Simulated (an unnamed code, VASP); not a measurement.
# GaS: VASP beside the unnamed code

Aim: how closely do two programs agree when they are given the same cell, functional and k mesh?

Program: the unnamed code. Level of theory: plane waves, with VASP 6.6.1 beside it; G0W0 gap at PBE. Results are calculated unless marked as measured.

In doubt: GW ran without a cut-off Coulomb interaction for the vacuum, so the values of those runs are not to be relied on.

## Step 1: The starting structure

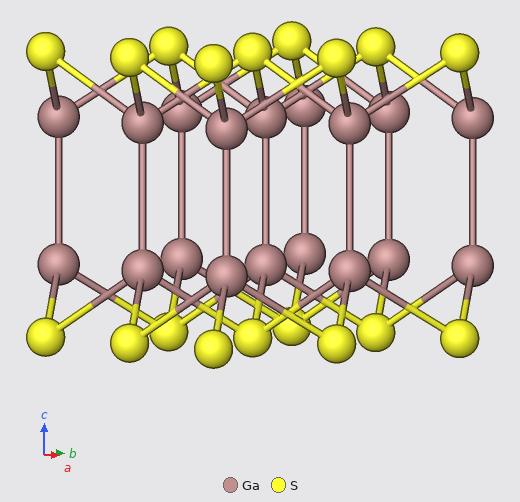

The starting structure, seen from the side, with the c axis up (gallium pink, sulfur yellow). 3×3×1 cells are drawn.

The cell holds 4 atoms: 2 Ga and 2 S. Cell: a = 3.477 Å, b = 3.477 Å, c = 12.000 Å, α = 90.0°, β = 90.0°, γ = 120.0°. Vacuum lies along c.

## Step 2: VASP: G0W0 gap, PBE

Quasiparticle shifts depend on high empty states and on the cores, so they are the hardest test of two PAW sets.

Lines of VASP's logs that name or quote its potential files are left out.

INCAR

```
SYSTEM = GaS
PREC = Accurate
ENCUT = 430
ISMEAR = 0
SIGMA = 0.01
LREAL = .FALSE.
GGA = PE
NBANDS = 248
ALGO = EVGW0
NELMGW = 1
ENCUTGW = 90
NOMEGA = 48
PRECFOCK = Fast
NBANDSGW = 32
LWAVE = .FALSE.
LCHARG = .FALSE.
```

POSCAR

```
GaS
1.0
    3.4771060000      0.0000000000      0.0000000000
   -1.7385530000      3.0112621277      0.0000000000
    0.0000000000      0.0000000000     12.0000000000
Ga S
2 2
Direct
    0.3333333333      0.6666666667      0.6026872956
    0.3333333333      0.6666666667      0.3973127043
    0.6666666667      0.3333333333      0.6988557852
    0.6666666667      0.3333333333      0.3011442148
```

KPOINTS

```
Automatic mesh
0
Gamma
9 9 1
0 0 0
```

The projector-augmented-wave data sets are Ga_d_GW and S_GW (PBE family, release 64).

Started as:

```console
$ mpirun -np 8 vasp_std
```

Numbers of over 12 decimals in the logs are rounded to 6 here.

Log:

```text
[banner, memory and clock lines left out]
running    8 mpi-ranks, on    1 nodes
 distrk:  each k-point on    8 cores,    1 groups
 distr:  one band on    1 cores,    8 groups

 POSCAR found type information on POSCAR GaS
 POSCAR found :  2 types and       4 ions
|                                                                             |
|           W    W    AA    RRRRR   N    N  II  N    N   GGGG   !!!           |
|           W    W   A  A   R    R  NN   N  II  NN   N  G    G  !!!           |
|           W    W  A    A  R    R  N N  N  II  N N  N  G       !!!           |
|           W WW W  AAAAAA  RRRRR   N  N N  II  N  N N  G  GGG   !            |
|           WW  WW  A    A  R   R   N   NN  II  N   NN  G    G                |
|           W    W  A    A  R    R  N    N  II  N    N   GGGG   !!!           |
|                                                                             |
|     For optimal performance we recommend to set                             |
|       NCORE = 2 up to number-of-cores-per-socket                            |
|     NCORE specifies how many cores store one orbital (NPAR=cpu/NCORE).      |
|     This setting can greatly improve the performance of VASP for DFT.       |
|     The default, NCORE=1 might be grossly inefficient on modern             |
|     multi-core architectures or massively parallel machines. Do your        |
|     Unfortunately you need to use the default for GW and RPA                |
|     calculations (for HF NCORE is supported but not extensively tested      |
|     yet).                                                                   |
|                                                                             |

|                                                                             |
|           W    W    AA    RRRRR   N    N  II  N    N   GGGG   !!!           |
|           W    W   A  A   R    R  NN   N  II  NN   N  G    G  !!!           |
|           W    W  A    A  R    R  N N  N  II  N N  N  G       !!!           |
|           W WW W  AAAAAA  RRRRR   N  N N  II  N  N N  G  GGG   !            |
|           WW  WW  A    A  R   R   N   NN  II  N   NN  G    G                |
|           W    W  A    A  R    R  N    N  II  N    N   GGGG   !!!           |
|                                                                             |
|     The default for ENCUTGWSOFT is different in this version of VASP.       |
|     please manually set ENCUTGWSOFT =90 in the INCAR file.                  |
|                                                                             |

 LDA part: xc-table for (Slater+PW92), standard interpolation
 found WAVECAR, reading the header
 POSCAR, INCAR and KPOINTS ok, starting setup
 FFT: planning ... GRIDC
 FFT: planning ... GRID_SOFT
 FFT: planning ... GRID
 reading WAVECAR
 the WAVECAR file was read successfully
 initial charge from wavefunction

 The Fermi energy was updated, please check that it is located mid-gap
 values below the HOMO (VB) or above the LUMO (CB) will cause erroneous energies
 E-fermi :   1.2847

 calculate exact exchange contribution
 the WAVEDER file was read successfully
energies w=
    0.000    0.000    0.530    0.000    1.059    0.000    1.583    0.000
    2.101    0.000    2.612    0.000    3.114    0.000    3.608    0.000
    4.092    0.000    4.567    0.000    5.034    0.000    5.493    0.000
    5.946    0.000    6.393    0.000    6.836    0.000    7.277    0.000
    7.717    0.000    8.158    0.000    8.601    0.000    9.050    0.000
    9.506    0.000    9.971    0.000   10.449    0.000   10.943    0.000
   11.455    0.000   11.990    0.000   12.552    0.000   13.147    0.000
   13.780    0.000   14.461    0.000   15.197    0.000   15.999    0.000
   16.882    0.000   17.862    0.000   18.963    0.000   20.212    0.000
   21.648    0.000   23.321    0.000   25.302    0.000   27.690    0.000
   30.630    0.000   34.343    0.000   39.184    0.000   45.755    0.000
   55.171    0.000   69.759    0.000   95.301    0.000  151.269    0.000
 responsefunction array rank=     256
 LDA part: xc-table for (Slater+PW92), standard interpolation

 allocating   6 responsefunctions rank=   256
 shmem allocating  48 responsefunctions rank=   256
 response function shared by NCSHMEM nodes    1
 Doing            6  frequencies on each core in blocks of           48
NQ=   1    0.0000    0.0000    0.0000,
|.........|.........|.........|.........|.........|.........|.........|.........
 performed        895000 updates of chi_q(r,r)
 total number of BLAS operations        458.47 Gflops
NQ=   2    0.1111   -0.0000    0.0000,
|.........|.........|.........|.........|.........|.........|.........|.........
 performed       2456000 updates of chi_q(r,r)
 total number of BLAS operations       1258.30 Gflops
NQ=   3    0.2222    0.0000    0.0000,
|.........|.........|.........|.........|.........|.........|.........|.........
 performed       4017000 updates of chi_q(r,r)
 total number of BLAS operations       2008.35 Gflops
NQ=   4    0.3333   -0.0000    0.0000,
|.........|.........|.........|.........|.........|.........|.........|.........
 performed       5578000 updates of chi_q(r,r)
 total number of BLAS operations       2716.15 Gflops
NQ=   5    0.4444    0.0000    0.0000,
|.........|.........|.........|.........|.........|.........|.........|.........
 performed       7139000 updates of chi_q(r,r)
 total number of BLAS operations       3435.90 Gflops
NQ=   6    0.1111    0.1111    0.0000,
|.........|.........|.........|.........|.........|.........|.........|.........
 performed       8843000 updates of chi_q(r,r)
 total number of BLAS operations       4267.96 Gflops
NQ=   7    0.2222    0.1111    0.0000,
|.........|.........|.........|.........|.........|.........|.........|.........
 performed      10833000 updates of chi_q(r,r)
 total number of BLAS operations       5177.55 Gflops
NQ=   8    0.3333    0.1111    0.0000,
|.........|.........|.........|.........|.........|.........|.........|.........
 performed      12823000 updates of chi_q(r,r)
 total number of BLAS operations       6117.85 Gflops
NQ=   9    0.4444    0.1111    0.0000,
|.........|.........|.........|.........|.........|.........|.........|.........
 performed      14527000 updates of chi_q(r,r)
 total number of BLAS operations       6929.82 Gflops
NQ=  10    0.2222    0.2222    0.0000,
|.........|.........|.........|.........|.........|.........|.........|.........
 performed      16231000 updates of chi_q(r,r)
 total number of BLAS operations       7721.95 Gflops
NQ=  11    0.3333    0.2222    0.0000,
|.........|.........|.........|.........|.........|.........|.........|.........
 performed      18221000 updates of chi_q(r,r)
 total number of BLAS operations       8654.52 Gflops
NQ=  12    0.3333    0.3333    0.0000,
|.........|.........|.........|.........|.........|.........|.........|.........
 performed      19290000 updates of chi_q(r,r)
 total number of BLAS operations       9211.10 Gflops
 resolving degeneracies of screened two electron integrals

 calculate QP shifts <psi_nk| G(iteration)W_0 |psi_nk>: iteration 1
 entering main loop
```

From OUTCAR (step 2):

```text
ion  position               nearest neighbor table
   1  0.333  0.667  0.603-   3 2.32   3 2.32   3 2.32   2 2.46
   2  0.333  0.667  0.397-   4 2.32   4 2.32   4 2.32   1 2.46
   3  0.667  0.333  0.699-   1 2.32   1 2.32   1 2.32
   4  0.667  0.333  0.301-   2 2.32   2 2.32   2 2.32

  LATTYP: Found a hexagonal cell.
 ALAT       =     3.4771060000
 C/A-ratio  =     3.4511458667

 Subroutine GETGRP returns: Found 12 space group operations
 (whereof 12 operations were pure point group operations)

The static configuration has the point symmetry D_3h.

 Found     12 irreducible k-points:

   k-points           NKPTS =     12   k-points in BZ     NKDIM =     81   number of bands    NBANDS=    248

   dimension x,y,z NGX =    24 NGY =   24 NGZ =   84
   dimension x,y,z NGXF=    48 NGYF=   48 NGZF=  168

   ENCUT  =  430.0 eV  31.60 Ry    5.62 a.u.   5.88  5.88 20.29*2*pi/ulx,y,z

   NELECT =      38.0000    total number of electrons

  energy-cutoff  :      430.00
  volume of cell :      125.65
      direct lattice vectors                 reciprocal lattice vectors
     3.477106000  0.000000000  0.000000000     0.287595489  0.166043333  0.000000000
    -1.738553000  3.011262128  0.000000000     0.000000000  0.332086666  0.000000000
     0.000000000  0.000000000 12.000000000     0.000000000  0.000000000  0.083333333

 k-points in reciprocal lattice and weights: Automatic mesh
   0.00000000  0.00000000  0.00000000       0.012
   0.11111111 -0.00000000  0.00000000       0.074
   0.22222222  0.00000000  0.00000000       0.074
   0.33333333 -0.00000000  0.00000000       0.074
   0.44444444  0.00000000  0.00000000       0.074
   0.11111111  0.11111111  0.00000000       0.074
   0.22222222  0.11111111  0.00000000       0.148
   0.33333333  0.11111111  0.00000000       0.148
   0.44444444  0.11111111  0.00000000       0.074
   0.22222222  0.22222222  0.00000000       0.074
   0.33333333  0.22222222  0.00000000       0.148
   0.33333333  0.33333333  0.00000000       0.025

 E-fermi :   1.2847

 QP shifts <psi_nk| G(iteration)W_0 |psi_nk>: iteration 1
 for sc-GW calculations column KS-energies equals QP-energies in previous step
 and V_xc(KS)=  KS-energies - (<T + V_ion + V_H > + <T+V_H+V_ion>^1  + <V_x>^1)
 k-point   1 :       0.0000    0.0000    0.0000
  band No.  KS-energies  QP-energies   sigma(KS)   V_xc(KS)     V^pw_x(r,r')   Z            occupation Imag(sigma)
    ...
     16      -0.3259      -0.9537     -14.6426     -13.8191     -16.4044       0.7623       2.0000       0.0582
     17      -0.2537      -1.0376     -12.6409     -11.6097     -14.2012       0.7602       2.0000       0.0556
     18      -0.2461      -0.8604     -14.7206     -13.9144     -16.4717       0.7620       2.0000       0.0577
     19      -0.2461      -0.8604     -14.7206     -13.9144     -16.4717       0.7620       2.0000       0.0577
     20       3.2872       4.0784     -10.4547     -11.4537      -6.9965       0.7920       0.0000      -0.0511
     21       4.4576       5.2088     -10.1096     -11.0563      -6.3308       0.7934       0.0000      -0.0615
     22       5.7127       5.7653      -3.3032      -3.3640      -1.2180       0.8637       0.0000      -0.0467
     23       6.0359       6.7706     -10.0279     -10.9815      -5.7796       0.7703       0.0000      -0.0955
    ...

 k-point   2 :       0.1111   -0.0000    0.0000
  band No.  KS-energies  QP-energies   sigma(KS)   V_xc(KS)     V^pw_x(r,r')   Z            occupation Imag(sigma)
    ...
     16      -1.1042      -1.7831     -14.2058     -13.3058     -16.1329       0.7542       2.0000       0.0662
     17      -0.5391      -1.1859     -14.5100     -13.6591     -16.3118       0.7601       2.0000       0.0595
     18      -0.4385      -1.0732     -14.6215     -13.7876     -16.4202       0.7611       2.0000       0.0591
     19      -0.1543      -0.9233     -12.7870     -11.7797     -14.3112       0.7635       2.0000       0.0537
     20       3.8321       4.6659     -10.7864     -11.8571      -7.2504       0.7788       0.0000      -0.0553
     21       4.8827       5.6252     -10.0152     -10.9606      -6.1636       0.7854       0.0000      -0.0701
     22       5.5264       6.0413      -8.0675      -8.7101      -4.6293       0.8012       0.0000      -0.0707
     23       6.0360       6.3113      -5.4372      -5.7684      -2.6137       0.8313       0.0000      -0.0659
    ...

 k-point   3 :       0.2222    0.0000    0.0000
  band No.  KS-energies  QP-energies   sigma(KS)   V_xc(KS)     V^pw_x(r,r')   Z            occupation Imag(sigma)
    ...
     16      -2.2440      -3.0553     -13.4241     -12.3136     -15.8569       0.7305       2.0000       0.0941
     17      -1.0069      -1.6927     -14.2654     -13.3587     -16.1730       0.7564       2.0000       0.0635
     18      -0.8659      -1.5405     -14.4350     -13.5443     -16.3484       0.7574       2.0000       0.0627
     19      -0.1002      -0.8467     -13.0004     -12.0248     -14.4702       0.7651       2.0000       0.0523
     20       3.8137       4.3732      -9.3286     -10.0341      -5.7370       0.7930       0.0000      -0.0635
     21       4.1188       5.0180     -10.9269     -12.0863      -7.2441       0.7755       0.0000      -0.0616
     22       5.7982       6.4131      -9.5540     -10.3485      -5.5085       0.7740       0.0000      -0.0901
     23       5.9903       6.4811      -7.6607      -8.2724      -4.1910       0.8024       0.0000      -0.0777
    ...

 k-point   4 :       0.3333   -0.0000    0.0000
  band No.  KS-energies  QP-energies   sigma(KS)   V_xc(KS)     V^pw_x(r,r')   Z            occupation Imag(sigma)
    ...
     16      -2.2033      -2.9970     -13.2451     -12.1513     -15.7049       0.7257       2.0000       0.0968
     17      -1.4541      -2.1714     -14.0687     -13.1153     -16.0883       0.7524       2.0000       0.0684
     18      -1.2791      -1.9848     -14.2837     -13.3448     -16.3096       0.7516       2.0000       0.0669
     19      -0.3778      -1.1141     -13.0095     -12.0457     -14.4572       0.7639       2.0000       0.0532
     20       2.9679       3.4243      -9.3693      -9.9429      -6.0463       0.7958       0.0000      -0.0560
     21       3.6080       4.4736     -10.6280     -11.7330      -7.0897       0.7833       0.0000      -0.0571
     22       5.2061       5.7640      -9.4997     -10.2143      -5.5783       0.7807       0.0000      -0.0796
     23       5.4690       6.0508      -9.2743     -10.0153      -5.4225       0.7851       0.0000      -0.0799
    ...

[... 4 further parts left out ...]
```

(Part 1 of 2 ends here.)

[Lines on the potential files, build, host, timing and source positions are cut from VASP's logs without a mark.]

[Logs are printed without paths, hosts, clocks, repeated set-up lines and the standing remarks that a program may print on its own settings, such as how far it seeks lower states.]

[Hosts, paths, dates, database ids (printed as entryN), source tags and the programs' standing remarks are cut or masked in the printed files.]
